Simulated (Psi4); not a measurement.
## Run report: P₃H₃ (charge +1), single-point calculation

P₃H₃ (cyclo-(PH)3), charge +1, multiplicity 2, computed with TPSS/cc-pVDZ, UKS (Psi4 1.11).

The geometry is that of the parent species in another charge or spin state. The geometry comes from this level: GFN2-xTB.

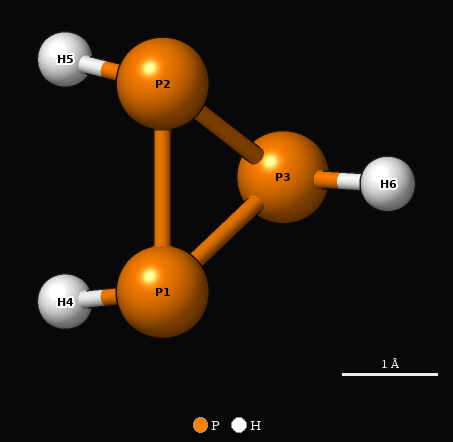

Fig. 1: The structure (ball-and-stick view, seen on its broad side; atoms are numbered from 1 in the order of the input).

## Input (calc.inp)
```
memory 1600 MB

molecule {
  1 2
  P      1.079820    -0.436260     0.558450
  P     -0.155940     1.281560    -0.039180
  P     -0.438170    -0.654020    -0.974030
  H      0.251790    -0.903660     1.587250
  H     -1.185550     1.094390     0.892150
  H      0.448060    -0.382020    -2.024650
  symmetry c1
}

set {
  reference uks
  puream true
  scf_type pk
  dft_radial_points 99
  dft_spherical_points 590
  maxiter 150
}

result, w = energy('tpss/cc-pVDZ', return_wfn=True)
```

Command:
```bash
psi4 -i calc.inp -o calc.out -n 1
```

## Log
```
Psi4 1.11 release

   => Loading Basis Set <=

    Name: CC-PVDZ
    Role: ORBITAL
    Keyword: BASIS

         ---------------------------------------------------------
                                   SCF
                              UKS Reference
                        1 Threads,   1525 MiB Core
         ---------------------------------------------------------

  ==> Geometry <==

    Molecular point group: c1
    Full point group: C1

    Geometry (in Angstrom), charge = 1, multiplicity = 2:

       Center              X                  Y                   Z               Mass
    ------------   -----------------  -----------------  -----------------  -----------------
         P            0.928120572575    -0.496001399941     0.700482972076    30.973761998420
         P           -0.307639427425     1.221818600059     0.102852972076    30.973761998420
         P           -0.589869427425    -0.713761399941    -0.831997027924    30.973761998420
         H            0.100090572575    -0.963401399941     1.729282972076     1.007825032230
         H           -1.337249427425     1.034648600059     1.034182972076     1.007825032230
         H            0.296360572575    -0.441761399941    -1.882617027924     1.007825032230

  Running in c1 symmetry.

  Rotational constants: A =      0.20917  B =      0.20112  C =      0.11009 [cm^-1]
  Rotational constants: A =   6270.80870  B =   6029.45944  C =   3300.32814 [MHz]
  Nuclear repulsion =  199.171741553215043

  Charge       = 1
  Multiplicity = 2
  Electrons    = 47
  Nalpha       = 24
  Nbeta        = 23

  ==> Algorithm <==

  SCF Algorithm Type is PK.
  DIIS enabled.
  MOM disabled.
  Fractional occupation disabled.
  Guess Type is SAD.
  Energy threshold   = 1.00e-06
  Density threshold  = 1.00e-06
  Integral threshold = 1.00e-12

  ==> Primary Basis <==

  Basis Set: CC-PVDZ
    Blend: CC-PVDZ
    Number of shells: 33
    Number of basis functions: 69
    Number of Cartesian functions: 72
    Spherical Harmonics?: true
    Max angular momentum: 2

  ==> DFT Potential <==

   => LibXC <=

    Version 7.1.2

   => Composite Functional: TPSS <=

    TPSS Meta-GGA XC Functional

    Deriv               =              1
    GGA                 =           TRUE
    Meta                =           TRUE

    Exchange Hybrid     =          FALSE
    MP2 Hybrid          =          FALSE

   => Exchange Functionals <=

    1.0000   XC_MGGA_X_TPSS

   => Correlation Functionals <=

    1.0000   XC_MGGA_C_TPSS

   => LibXC Density Thresholds  <==

    XC_MGGA_C_TPSS:  1.00E-15
    XC_MGGA_X_TPSS:  1.00E-15

   => Molecular Quadrature <=

    Radial Scheme          =       TREUTLER
    Pruning Scheme         =           NONE
    Nuclear Scheme         =       TREUTLER

    Blocking Scheme        =         OCTREE
    BS radius alpha        =              1
    Pruning alpha          =              1
    Radial Points          =             99
    Spherical Points       =            590
    Total Points           =         327778
    Total Blocks           =           2438
    Max Points             =            256
    Max Functions          =             69
    Weights Tolerance      =       1.00E-15

  ==> Integral Setup <==

  Using in-core PK algorithm.
   Calculation information:
      Number of atoms:                   6
      Number of AO shells:              33
      Number of primitives:            165
      Number of atomic orbitals:        72
      Number of basis functions:        69

      Integral cutoff                 1.00e-12
      Number of threads:                 1

  Performing in-core PK
  Using 5834640 doubles for integral storage.
  We computed 157563 shell quartets total.
  Whereas there are 157641 unique shell quartets.

  ==> DiskJK: Disk-Based J/K Matrices <==

    J tasked:                  Yes
    K tasked:                   No
    wK tasked:                  No
    Memory [MiB]:              172
    Schwarz Cutoff:          1E-12

  Cached 50.0% of DFT collocation blocks in 0.773 [GiB].

  Minimum eigenvalue in the overlap matrix is 8.6391556770E-03.
  Reciprocal condition number of the overlap matrix is 1.9278679680E-03.
    Using symmetric orthogonalization.

  ==> Pre-Iterations <==

  SCF Guess: Superposition of Atomic Densities via on-the-fly atomic UHF (no occupation information).

   -------------------------
    Irrep   Nso     Nmo
   -------------------------
     A         69      69
   -------------------------
    Total      69      69
   -------------------------

  ==> Iterations <==

                        Total Energy        Delta E     RMS |[F,P]|

   @UKS iter SAD: -1025.88727000038648   -1.02589e+03   0.00000e+00
   @UKS iter   1: -1025.56342636459362    3.23844e-01   3.07784e-03 DIIS/ADIIS
   @UKS iter   2: -1025.47509512459374    8.83312e-02   5.08153e-03 DIIS/ADIIS
   @UKS iter   3: -1025.55985116224815   -8.47560e-02   2.84700e-03 DIIS/ADIIS
   @UKS iter   4: -1025.59199490643391   -3.21437e-02   5.32230e-04 DIIS/ADIIS
   @UKS iter   5: -1025.59312244255648   -1.12754e-03   2.88563e-04 DIIS/ADIIS
   @UKS iter   6: -1025.59345346528039   -3.31023e-04   9.78504e-05 DIIS
   @UKS iter   7: -1025.59310262829945    3.50837e-04   2.97347e-04 DIIS/ADIIS
   @UKS iter   8: -1025.59349830692963   -3.95679e-04   3.05985e-05 DIIS
   @UKS iter   9: -1025.59350242810524   -4.12118e-06   9.10778e-06 DIIS
   @UKS iter  10: -1025.59350284222728   -4.14122e-07   2.72506e-06 DIIS
   @UKS iter  11: -1025.59350288216820   -3.99409e-08   8.89408e-07 DIIS
  Energy and wave function converged.

  ==> Post-Iterations <==

   Electrons on quadrature grid:
      Nalpha   =   24.0000005458 ; deviation = 5.458e-07
      Nbeta    =   23.0000005844 ; deviation = 5.844e-07
      Ntotal   =   47.0000011302 ; deviation = 1.130e-06

   @Spin Contamination Metric:   6.226589837E-03
   @S^2 Expected:                7.500000000E-01
   @S^2 Observed:                7.562265898E-01
   @S   Expected:                5.000000000E-01
   @S   Observed:                5.000000000E-01

    Orbital Energies [Eh]
    ---------------------

    Alpha Occupied:

       1A    -76.879191     2A    -76.879184     3A    -76.862537
       4A     -6.639635     5A     -6.639627     6A     -6.623798
       7A     -4.820255     8A     -4.820138     9A     -4.817652
      10A     -4.817462    11A     -4.814732    12A     -4.814647
      13A     -4.804901    14A     -4.802061    15A     -4.796964
      16A     -0.942560    17A     -0.768134    18A     -0.758557
      19A     -0.616529    20A     -0.578447    21A     -0.536232
      22A     -0.493778    23A     -0.489080    24A     -0.472597

    Alpha Virtual:

      25A     -0.278108    26A     -0.249077    27A     -0.244038
      28A     -0.227285    29A     -0.174366    30A     -0.142784
      31A     -0.019035    32A      0.016497    33A      0.043205
      34A      0.058074    35A      0.059306    36A      0.084362
      37A      0.092921    38A      0.150386    39A      0.164410
      40A      0.166984    41A      0.173739    42A      0.185081
      43A      0.273649    44A      0.281217    45A      0.282846
      46A      0.301817    47A      0.306950    48A      0.354527
      49A      0.380650    50A      0.399482    51A      0.418813
      52A      0.425073    53A      0.429840    54A      0.498412
      55A      0.655784    56A      0.706604    57A      0.715893
      58A      0.736439    59A      0.780772    60A      0.785917
      61A      1.202800    62A      1.225152    63A      1.229031
      64A      1.241634    65A      1.291110    66A      1.344951
      67A      1.733681    68A      1.777754    69A      1.788809

    Beta Occupied:

       1A    -76.877421     2A    -76.877415     3A    -76.861548
       4A     -6.637754     5A     -6.637746     6A     -6.622759
       7A     -4.817247     8A     -4.817001     9A     -4.815051
      10A     -4.814977    11A     -4.813091    12A     -4.813014
      13A     -4.801675    14A     -4.801572    15A     -4.796412
      16A     -0.935046    17A     -0.754828    18A     -0.750002
      19A     -0.607058    20A     -0.568279    21A     -0.525953
      22A     -0.484223    23A     -0.462102

    Beta Virtual:

      24A     -0.451776    25A     -0.262841    26A     -0.234609
      27A     -0.231177    28A     -0.220982    29A     -0.169904
      30A     -0.130470    31A     -0.007083    32A      0.023024
      33A      0.054974    34A      0.062220    35A      0.069091
      36A      0.101974    37A      0.103347    38A      0.160161
      39A      0.178993    40A      0.180783    41A      0.187673
      42A      0.190280    43A      0.282524    44A      0.289830
      45A      0.292374    46A      0.309608    47A      0.321537
      48A      0.366317    49A      0.388870    50A      0.407811
      51A      0.433008    52A      0.439034    53A      0.444450
      54A      0.504692    55A      0.669312    56A      0.721893
      57A      0.722668    58A      0.750475    59A      0.792497
      60A      0.793781    61A      1.212717    62A      1.231937
      63A      1.236858    64A      1.251765    65A      1.300998
      66A      1.350780    67A      1.744616    68A      1.780639
      69A      1.800364

    Final Occupation by Irrep:
              A
    DOCC [    23 ]
    SOCC [     1 ]
    NA   [    24 ]
    NB   [    23 ]

  @UKS Final Energy: -1025.59350288216820

   => Energetics <=

    Nuclear Repulsion Energy =            199.1717415532150426
    One-Electron Energy =               -1803.0243305620249430
    Two-Electron Energy =                 648.9270814043318296
    DFT Exchange-Correlation Energy =     -70.6679952776900109
    Empirical Dispersion Energy =           0.0000000000000000
    VV10 Nonlocal Energy =                  0.0000000000000000
    Total Energy =                      -1025.5935028821681954

  UHF NO Occupations:
  HONO-2 :   22  A 1.9993324
  HONO-1 :   23  A 1.9980003
  HONO-0 :   24  A 1.0000000
  LUNO+0 :   25  A 0.0019997
  LUNO+1 :   26  A 0.0006676
  LUNO+2 :   27  A 0.0002188
  LUNO+3 :   28  A 0.0000834

Computation Completed

Properties will be evaluated at   0.000000,   0.000000,   0.000000 [a0]

Properties computed using the SCF density matrix

 Multipole Moments:

 ------------------------------------------------------------------------------------
     Multipole            Electronic (a.u.)      Nuclear  (a.u.)        Total (a.u.)
 ------------------------------------------------------------------------------------

 L = 1.  Multiply by 2.5417464519 to convert [e a0] to [Debye]
 Dipole X            :          0.8925481           -0.9101347           -0.0175866
 Dipole Y            :          0.4684052           -0.3584380            0.1099672
 Dipole Z            :         -0.4994682            0.8521392            0.3526711
 Magnitude           :                                                    0.3698364

 ------------------------------------------------------------------------------------

	total time  =         42 seconds =       0.70 minutes

    Psi4 run time: 0:00:41.66
```

## Summary

```tsv
quantity	value
outcome	converged
total energy	−1025.593503 hartree
basis functions	69
⟨S²⟩	0.756
hardware	1 thread of Intel Xeon (Sapphire Rapids), 16 GiB of memory available, shared host
wall time	43 s
peak memory	1.1 GiB
```
